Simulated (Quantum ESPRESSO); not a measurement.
# 1T-CdCl2, 1 layer: a series in biaxial strain, part 4 of 7

Aim: how the results for 1T-CdCl2, 1 layer change with biaxial strain.

Quantum ESPRESSO 7.5; plane-wave DFT, PBE, GBRV ultrasoft pseudopotentials.

So far. Step 2 (Variable-cell relaxation of the reference):  The last row is no step: it is a fresh SCF in the final cell with a new plane-wave basis, +1 meV from the row before. Step 3 (Relaxation with pw.x, -4 %): The relaxation lowers the energy by 14 meV an atom.

### Step 6. Bands along a path, -4 %

Bands along a path place the edges.

m0.bands.in reads:

```
&control
  prefix = 'm0.bands'
  outdir = './out'
  pseudo_dir = './pseudo'
  calculation = 'bands'
/
&system
  ibrav = 0
  nat = 3
  ntyp = 2
  ecutwfc = 40
  ecutrho = 200
  occupations = 'smearing'
  smearing = 'fd'
  degauss = 0.002
  nbnd = 19
/
&electrons
  conv_thr = 1e-07
  mixing_beta = 0.4
  electron_maxstep = 120
  mixing_mode = 'plain'
/
ATOMIC_SPECIES
  Cl  35.4500  cl_pbe_v1.4.uspp.F.UPF
  Cd  112.4140  cd_pbe_v1.uspp.F.UPF
CELL_PARAMETERS angstrom
  3.73920436800000 0.00000000000000 0.00000000000000
  -1.86960218400000 3.23824597248000 0.00000000000000
  0.00000000000000 0.00000000000000 16.78885438200000
ATOMIC_POSITIONS crystal
  Cl  0.666666666700 0.333333333300 0.408999756600
  Cd  0.000000000000 0.000000000000 0.500000000000
  Cl  0.333333333300 0.666666666700 0.591000243400
K_POINTS crystal_b
4
  0.0000000000 0.0000000000 0.0000000000 12
  0.5000000000 0.0000000000 0.0000000000 12
  0.3333333333 0.3333333333 0.0000000000 12
  0.0000000000 0.0000000000 0.0000000000 1
```

Command:

```
> cp -r out/m0.scf.save out/m0.bands.save
> cp out/m0.scf.xml out/m0.bands.xml
> OMP_NUM_THREADS=1 mpirun -n 4 pw.x -nk 4 -in m0.bands.in > m0.bands.out
```

The log of the run:

```text
[banner, memory and clock lines left out]
Program PWSCF v.7.5 starts

          URL

     Atomic positions and unit cell read from directory:
     ./out/m0.bands.save/

     Message from routine setup:
     using ibrav=0 with symmetry is DISCOURAGED, use correct ibrav instead

     G-vector sticks info

     bravais-lattice index     =            0
     lattice parameter (alat)  =       7.0661  a.u.
     unit-cell volume          =    1371.8502 (a.u.)^3
     number of atoms/cell      =            3
     number of atomic types    =            2
     number of electrons       =        26.00
     number of Kohn-Sham states=           19
     kinetic-energy cutoff     =      40.0000  Ry
     charge density cutoff     =     200.0000  Ry
     Exchange-correlation= SLA  PW   PBE  PBE
                           (   1   4   3   4   0   0   0)

     celldm(1)=   7.066072  celldm(2)=   0.000000  celldm(3)=   0.000000
     celldm(4)=   0.000000  celldm(5)=   0.000000  celldm(6)=   0.000000

     crystal axes: (cart. coord. in units of alat)
               a(1) = (   1.000000   0.000000   0.000000 )
               a(2) = (  -0.500000   0.866025   0.000000 )
               a(3) = (   0.000000   0.000000   4.489954 )

     reciprocal axes: (cart. coord. in units 2 pi/alat)
               b(1) = (  1.000000  0.577350 -0.000000 )
               b(2) = (  0.000000  1.154701  0.000000 )
               b(3) = (  0.000000 -0.000000  0.222719 )

     PseudoPot. # 1 for Cl read from file:
     ./pseudo/cl_pbe_v1.4.uspp.F.UPF
     Pseudo is Ultrasoft + core correction, Zval =  7.0
     Generated by new atomic code, or converted to UPF format
     Using radial grid of  909 points,  6 beta functions with:
                l(1) =   0
                l(2) =   0
                l(3) =   1
                l(4) =   1
                l(5) =   2
                l(6) =   2
     Q(r) pseudized with  8 coefficients,  rinner =    1.300   1.300   1.300
                                                       1.300   1.300

     PseudoPot. # 2 for Cd read from file:
     ./pseudo/cd_pbe_v1.uspp.F.UPF
     Pseudo is Ultrasoft + core correction, Zval = 12.0
     Generated by new atomic code, or converted to UPF format
     Using radial grid of  889 points,  6 beta functions with:
                l(1) =   0
                l(2) =   0
                l(3) =   1
                l(4) =   1
                l(5) =   2
                l(6) =   2
     Q(r) pseudized with  6 coefficients,  rinner =    1.000   1.000   1.000
                                                       1.000   1.000

     atomic species   valence    mass     pseudopotential
     Cl                7.00    35.45000     Cl( 1.00)
     Cd               12.00   112.41400     Cd( 1.00)

     12 Sym. Ops., with inversion, found

   Cartesian axes

     site n.     atom                  positions (alat units)
         1        Cl     tau(   1) = (   0.5000000   0.2886751   1.8363900  )
         2        Cd     tau(   2) = (   0.0000000   0.0000000   2.2449768  )
         3        Cl     tau(   3) = (  -0.0000000   0.5773503   2.6535637  )

     number of k points=    37  Fermi-Dirac smearing, width (Ry)=  0.0020
                       cart. coord. in units 2pi/alat
        k(    1) = (   0.0000000   0.0000000   0.0000000), wk =   0.0540541
        k(    2) = (   0.0416667   0.0240563   0.0000000), wk =   0.0540541
        k(    3) = (   0.0833333   0.0481125   0.0000000), wk =   0.0540541
        k(    4) = (   0.1250000   0.0721688   0.0000000), wk =   0.0540541
        k(    5) = (   0.1666667   0.0962250   0.0000000), wk =   0.0540541
        k(    6) = (   0.2083333   0.1202813   0.0000000), wk =   0.0540541
        k(    7) = (   0.2500000   0.1443376   0.0000000), wk =   0.0540541
        k(    8) = (   0.2916667   0.1683938   0.0000000), wk =   0.0540541
        k(    9) = (   0.3333333   0.1924501   0.0000000), wk =   0.0540541
        k(   10) = (   0.3750000   0.2165064   0.0000000), wk =   0.0540541
        k(   11) = (   0.4166667   0.2405626   0.0000000), wk =   0.0540541
        k(   12) = (   0.4583333   0.2646189   0.0000000), wk =   0.0540541
        k(   13) = (   0.5000000   0.2886751   0.0000000), wk =   0.0540541
        k(   14) = (   0.4861111   0.3127314   0.0000000), wk =   0.0540541
        k(   15) = (   0.4722222   0.3367877   0.0000000), wk =   0.0540541
        k(   16) = (   0.4583333   0.3608439   0.0000000), wk =   0.0540541
        k(   17) = (   0.4444444   0.3849002   0.0000000), wk =   0.0540541
        k(   18) = (   0.4305556   0.4089564   0.0000000), wk =   0.0540541
        k(   19) = (   0.4166667   0.4330127   0.0000000), wk =   0.0540541
        k(   20) = (   0.4027778   0.4570690   0.0000000), wk =   0.0540541
        k(   21) = (   0.3888889   0.4811252   0.0000000), wk =   0.0540541
        k(   22) = (   0.3750000   0.5051815   0.0000000), wk =   0.0540541
        k(   23) = (   0.3611111   0.5292377   0.0000000), wk =   0.0540541
        k(   24) = (   0.3472222   0.5532940   0.0000000), wk =   0.0540541
        k(   25) = (   0.3333333   0.5773503   0.0000000), wk =   0.0540541
        k(   26) = (   0.3055556   0.5292377   0.0000000), wk =   0.0540541
        k(   27) = (   0.2777778   0.4811252   0.0000000), wk =   0.0540541
        k(   28) = (   0.2500000   0.4330127   0.0000000), wk =   0.0540541
        k(   29) = (   0.2222222   0.3849002   0.0000000), wk =   0.0540541
        k(   30) = (   0.1944444   0.3367877   0.0000000), wk =   0.0540541
        k(   31) = (   0.1666667   0.2886751   0.0000000), wk =   0.0540541
        k(   32) = (   0.1388889   0.2405626   0.0000000), wk =   0.0540541
        k(   33) = (   0.1111111   0.1924501   0.0000000), wk =   0.0540541
        k(   34) = (   0.0833333   0.1443376   0.0000000), wk =   0.0540541
        k(   35) = (   0.0555556   0.0962250   0.0000000), wk =   0.0540541
        k(   36) = (   0.0277778   0.0481125   0.0000000), wk =   0.0540541
        k(   37) = (   0.0000000   0.0000000   0.0000000), wk =   0.0540541

     Dense  grid:    65459 G-vectors     FFT dimensions: (  32,  32, 144)

     Smooth grid:    46969 G-vectors     FFT dimensions: (  30,  30, 128)

     Check: negative core charge=   -0.000001

     The potential is recalculated from file :
     ./out/m0.bands.save/charge-density

     negative rho (up, down):  5.252E-02 0.000E+00
     Starting wfcs are   17 randomized atomic wfcs +    2 random wfcs

     Band Structure Calculation
     Davidson diagonalization with overlap

     ethr =  3.85E-10,  avg # of iterations = 59.2

     End of band structure calculation

          k = 0.0000 0.0000 0.0000 (  5841 PWs)   bands (ev):

[...]
3.9704   4.6885   5.4241

          k = 0.1667 0.0962 0.0000 (  5838 PWs)   bands (ev):

   -17.4472 -17.0640 -10.3204 -10.3112 -10.1464  -9.9941  -9.9693  -6.8621
    -5.0333  -4.7487  -4.6024  -4.4261  -3.9282   0.6758   3.2693   3.7548
     4.1273   4.5899   5.4137

          k = 0.2083 0.1203 0.0000 (  5850 PWs)   bands (ev):

   -17.3869 -17.0510 -10.3000 -10.2907 -10.1035 -10.0071  -9.9633  -6.8929
    -5.2852  -4.8399  -4.6978  -4.5015  -3.9494   0.8728   3.3944   3.9528
     4.3265   4.6017   5.4877

          k = 0.2500 0.1443 0.0000 (  5854 PWs)   bands (ev):

   -17.3204 -17.0371 -10.2807 -10.2742 -10.0547 -10.0192  -9.9500  -6.9338
    -5.5505  -5.0090  -4.8025  -4.4631  -3.9683   1.0082   3.3299   4.2335
     4.5443   4.7917   5.6175

          k = 0.2917 0.1684 0.0000 (  5846 PWs)   bands (ev):

   -17.2520 -17.0234 -10.2663 -10.2640 -10.0337  -9.9962  -9.9289  -6.9822
    -5.8193  -5.1570  -4.9090  -4.3982  -3.9842   1.0604   3.2151   4.5354
     4.7524   5.0862   5.7863

          k = 0.3333 0.1925 0.0000 (  5844 PWs)   bands (ev):

   -17.1862 -17.0110 -10.2603 -10.2598 -10.0392  -9.9398  -9.9024  -7.0320
    -6.0768  -5.2617  -5.0092  -4.3329  -3.9971   1.0370   3.1148   4.8575
     4.9252   5.4075   5.8569

          k = 0.3750 0.2165 0.0000 (  5852 PWs)   bands (ev):

   -17.1278 -17.0011 -10.2627 -10.2599 -10.0407  -9.8842  -9.8748  -7.0760
    -6.3054  -5.3271  -5.0959  -4.2767  -4.0071   0.9692   3.0382   5.0382
     5.1873   5.7224   5.7792

          k = 0.4167 0.2406 0.0000 (  5872 PWs)   bands (ev):

   -17.0810 -16.9945 -10.2701 -10.2618 -10.0393  -9.8510  -9.8362  -7.1081
    -6.4875  -5.3636  -5.1629  -4.2342  -4.0143   0.8935   2.9825   5.1026
     5.3697   5.8261   5.9521

          k = 0.4583 0.2646 0.0000 (  5862 PWs)   bands (ev):

   -17.0497 -16.9917 -10.2772 -10.2636 -10.0373  -9.8349  -9.8032  -7.1260
    -6.6064  -5.3809  -5.2051  -4.2082  -4.0186   0.8376   2.9475   5.1459
     5.3281   5.9151   6.1968

          k = 0.5000 0.2887 0.0000 (  5888 PWs)   bands (ev):

   -17.0383 -16.9915 -10.2802 -10.2644 -10.0365  -9.8293  -9.7914  -7.1313
    -6.6481  -5.3859  -5.2195  -4.1994  -4.0200   0.8172   2.9355   5.1699
     5.2888   5.9021   6.5637

          k = 0.4861 0.3127 0.0000 (  5872 PWs)   bands (ev):

   -17.0373 -16.9912 -10.2776 -10.2632 -10.0361  -9.8311  -9.7930  -7.1303
    -6.6419  -5.3856  -5.2329  -4.1988  -4.0318   0.8285   2.9549   5.1811
     5.2896   5.8761   6.5665

          k = 0.4722 0.3368 0.0000 (  5860 PWs)   bands (ev):

   -17.0344 -16.9905 -10.2700 -10.2594 -10.0351  -9.8364  -9.7978  -7.1271
    -6.6235  -5.3850  -5.2718  -4.1973  -4.0659   0.8612   3.0114   5.2148
     5.2840   5.8173   6.5745

          k = 0.4583 0.3608 0.0000 (  5868 PWs)   bands (ev):

   -17.0298 -16.9894 -10.2576 -10.2532 -10.0334  -9.8451  -9.8057  -7.1218
    -6.5931  -5.3859  -5.3325  -4.1964  -4.1181   0.9120   3.1010   5.2476
     5.2709   5.7722   6.5864

          k = 0.4444 0.3849 0.0000 (  5860 PWs)   bands (ev):

   -17.0237 -16.9879 -10.2447 -10.2410 -10.0312  -9.8566  -9.8164  -7.1147
    -6.5513  -5.4099  -5.3909  -4.1974  -4.1822   0.9759   3.2172   5.1579
     5.3493   5.7829   6.6007

          k = 0.4306 0.4090 0.0000 (  5857 PWs)   bands (ev):

   -17.0164 -16.9861 -10.2338 -10.2210 -10.0286  -9.8706  -9.8297  -7.1060
    -6.4990  -5.4983  -5.4039  -4.2499  -4.2016   1.0469   3.3523   5.0249
     5.4488   5.8518   6.6156

          k = 0.4167 0.4330 0.0000 (  5869 PWs)   bands (ev):

   -17.0083 -16.9840 -10.2209 -10.1986 -10.0256  -9.8864  -9.8450  -7.0960
    -6.4369  -5.5918  -5.4292  -4.3124  -4.2099   1.1187   3.4976   4.8740
     5.5673   5.9604   6.6306

          k = 0.4028 0.4571 0.0000 (  5871 PWs)   bands (ev):

   -16.9999 -16.9819 -10.2063 -10.1753 -10.0222  -9.9034  -9.8617  -7.0853
    -6.3663  -5.6848  -5.4704  -4.3616  -4.2228   1.1854   3.6445   4.7229
     5.6998   6.0924   6.6473

          k = 0.3889 0.4811 0.0000 (  5891 PWs)   bands (ev):

   -16.9918 -16.9798 -10.1903 -10.1532 -10.0179  -9.9210  -9.8786  -7.0746
    -6.2884  -5.7723  -5.5286  -4.3924  -4.2402   1.2425   3.7855   4.5820
     5.8375   6.2329   6.6705

          k = 0.3750 0.5052 0.0000 (  5893 PWs)   bands (ev):

   -16.9845 -16.9778 -10.1737 -10.1351 -10.0119  -9.9382  -9.8947  -7.0649
    -6.2050  -5.8496  -5.6010  -4.4033  -4.2621   1.2868   3.9143   4.4568
     5.9661   6.3652   6.7079

          k = 0.3611 0.5292 0.0000 (  5903 PWs)   bands (ev):

   -16.9788 -16.9761 -10.1573 -10.1244 -10.0030  -9.9544  -9.9084  -7.0571
    -6.1190  -5.9129  -5.6808  -4.3968  -4.2879   1.3170   4.0263   4.3500
     6.0682   6.4695   6.7658

          k = 0.3472 0.5533 0.0000 (  5923 PWs)   bands (ev):

   -16.9751 -16.9748 -10.1422 -10.1230  -9.9912  -9.9687  -9.9182  -7.0521
    -6.0373  -5.9591  -5.7554  -4.3768  -4.3169   1.3336   4.1190   4.2621
     6.1304   6.5312   6.8350

          k = 0.3333 0.5774 0.0000 (  5931 PWs)   bands (ev):

   -16.9740 -16.9740 -10.1300 -10.1300  -9.9799  -9.9799  -9.9219  -7.0505
    -5.9863  -5.9863  -5.7936  -4.3480  -4.3480   1.3385   4.1915   4.1915
     6.1502   6.5507   6.8662

          k = 0.3056 0.5292 0.0000 (  5889 PWs)   bands (ev):

   -16.9822 -16.9744 -10.1588 -10.1186  -9.9909  -9.9733  -9.9079  -7.0558
    -6.0528  -5.9833  -5.6664  -4.4113  -4.2798   1.3253   4.0920   4.2816
     6.0854   6.4605   6.7328

          k = 0.2778 0.4811 0.0000 (  5879 PWs)   bands (ev):

   -17.0064 -16.9778 -10.1924 -10.1249  -9.9911  -9.9821  -9.8867  -7.0644
    -6.1222  -5.9159  -5.4705  -4.4640  -4.2181   1.3012   4.0260   4.3207
     5.9416   6.1642   6.5272

          k = 0.2500 0.4330 0.0000 (  5867 PWs)   bands (ev):

   -17.0480 -16.9847 -10.2206 -10.1408  -9.9966  -9.9925  -9.8777  -7.0641
    -6.1138  -5.8084  -5.2764  -4.4894  -4.1793   1.2820   3.9703   4.3374
     5.7690   5.7757   6.2670

          k = 0.2222 0.3849 0.0000 (  5861 PWs)   bands (ev):

   -17.1059 -16.9950 -10.2404 -10.1621 -10.0146  -9.9996  -9.8849  -7.0472
    -6.0157  -5.6845  -5.0983  -4.4720  -4.1710   1.2678   3.9113   4.3425
     5.3782   5.5650   5.9998

          k = 0.1944 0.3368 0.0000 (  5857 PWs)   bands (ev):

   -17.1766 -17.0082 -10.2545 -10.1899 -10.0349 -10.0075  -9.9064  -7.0128
    -5.8319  -5.5563  -4.9457  -4.4063  -4.1918   1.2414   3.8533   4.3102
     5.0315   5.2576   5.7878

          k = 0.1667 0.2887 0.0000 (  5845 PWs)   bands (ev):

   -17.2551 -17.0236 -10.2674 -10.2244 -10.0583 -10.0103  -9.9347  -6.9669
    -5.5768  -5.4188  -4.8279  -4.3025  -4.2305   1.1720   3.8183   4.1826
     4.7442   4.8883   5.6861

          k = 0.1389 0.2406 0.0000 (  5855 PWs)   bands (ev):

   -17.3352 -17.0400 -10.2834 -10.2621 -10.0888 -10.0061  -9.9583  -6.9192
    -5.2729  -5.2581  -4.7553  -4.2654  -4.1816   1.0316   3.8132   3.9210
     4.5347   4.5480   5.5865

          k = 0.1111 0.1925 0.0000 (  5827 PWs)   bands (ev):

   -17.4106 -17.0560 -10.3032 -10.2976 -10.1275  -9.9970  -9.9698  -6.8786
    -5.0659  -4.9534  -4.7359  -4.2678  -4.0657   0.8177   3.5518   3.7797
     4.2503   4.5134   5.4636

          k = 0.0833 0.1443 0.0000 (  5833 PWs)   bands (ev):

   -17.4758 -17.0704 -10.3271 -10.3251 -10.1676  -9.9859  -9.9717  -6.8495
    -4.8509  -4.7612  -4.6710  -4.2106  -3.9708   0.5607   3.1496   3.6821
     4.0379   4.6313   5.4184

          k = 0.0556 0.0962 0.0000 (  5819 PWs)   bands (ev):

   -17.5258 -17.0817 -10.3486 -10.3455 -10.2004  -9.9757  -9.9696  -6.8317
    -4.8003  -4.6409  -4.5013  -4.0752  -3.9064   0.3116   2.7902   3.5754
     3.8885   4.7470   5.5021

          k = 0.0278 0.0481 0.0000 (  5839 PWs)   bands (ev):

   -17.5573 -17.0889 -10.3615 -10.3603 -10.2213  -9.9686  -9.9671  -6.8226
    -4.8324  -4.4799  -4.4346  -3.9269  -3.8740   0.1285   2.5395   3.5013
     3.7989   4.7837   5.6702

          k = 0.0000 0.0000 0.0000 (  5841 PWs)   bands (ev):

   -17.5680 -17.0914 -10.3657 -10.3657 -10.2283  -9.9661  -9.9661  -6.8198
    -4.8443  -4.4178  -4.4178  -3.8658  -3.8658   0.0606   2.4490   3.4753
     3.7690   4.7873   5.7557

     XML data file, pseudopotentials, collected wavefunctions

                                        0.00s GPU  (     631 calls)
```

The job ended after 20 s (4 MPI ranks of Arm Neoverse V1, shared host; peak memory 0.32 GiB).

Numbers from this step:

```
conduction bottom, on the run's zero : 0.06062 eV
```

Band numbers count within the set of bands kept for display. Electronic bands along the path, in eV, zero at the highest filled level of the SCF mesh; v1 is the highest filled band, c1 the lowest empty one:

```
point     v4     v3     v2     v1    c1    c2
    Γ  -0.55  -0.55   0.00   0.00  3.93  6.31
    M  -1.52  -1.35  -0.33  -0.15  4.68  6.80
    K  -2.12  -1.93  -0.48  -0.48  5.20  8.06
    Γ  -0.55  -0.55   0.00   0.00  3.93  6.31
```

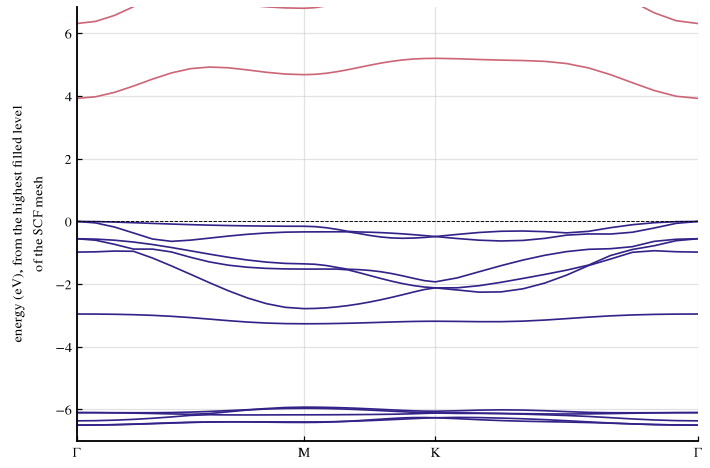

Electronic bands along the path; lines of filled and empty bands in two colours.

Along this path the valence top lies at Γ and the conduction bottom at Γ.

(Part 4 of 7 ends here.)

[Logs are printed without paths, hosts, clocks, repeated set-up lines and the standing remarks that a program may print on its own settings, such as how far it seeks lower states.]

[Hosts, paths, dates, database ids (printed as entryN), source tags and the programs' standing remarks are cut or masked in the printed files.]

[Maps of the electrostatic potential energy from the unnamed code leave out the sawtooth potential of an applied field or a dipole correction, so their vacuum need not be flat; planar profiles and work functions include it.]
